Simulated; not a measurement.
# Bands of tetragonal PbO bilayer along high-symmetry lines in an electric field

Tetragonal PbO bilayer; a = 4.022 Å in the plane. Calculated with the PBE functional (a plane-wave cutoff of 420 eV and 12 × 12 × 1 k-points). The field stands at right angles to the layer. Each panel has its zero at its own valence-band top.

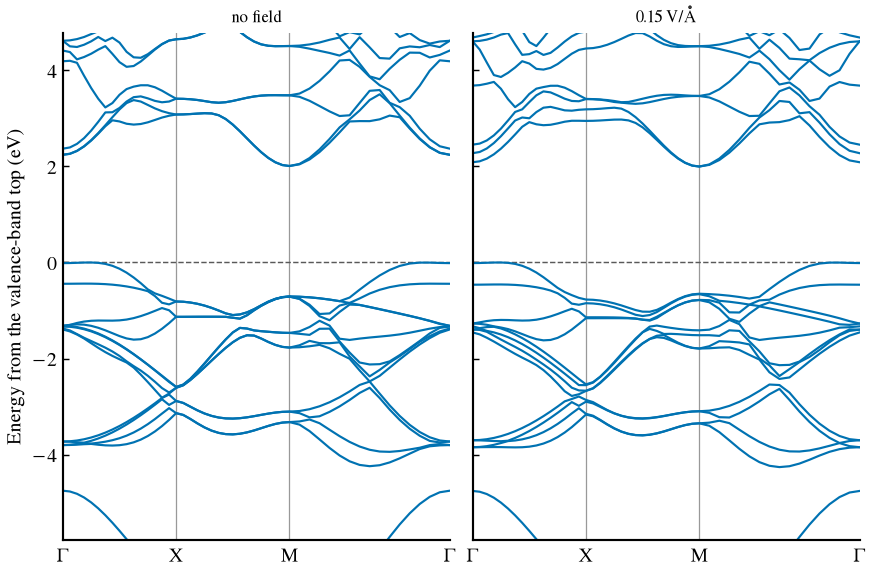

| field | gap on the path (eV) | smallest vertical gap (eV) | valence top | conduction bottom |
| --- | --- | --- | --- | --- |
| no field | 2.01 | 2.25 | between Γ and X (about 25 % of the way from Γ) | M |
| 0.15 V/Å | 2.00 | 2.10 | between Γ and X (about 25 % of the way from Γ) | M |

The gap on this path changes by less than 0.02 eV. PBE as a rule gives too small a gap, so the measured one is probably larger. Spin–orbit coupling is left out.

Run times and hardware (PBE-D3(BJ), PbO, 8 atoms, k-mesh 12×12×1, cutoff 420 eV), all on 4 threads of Intel Xeon 6975P-C (Granite Rapids), shared host:

| run | wall time |
| --- | --- |
| SCF, bands and DOS | 35 s |
| SCF and bands | 28 s |
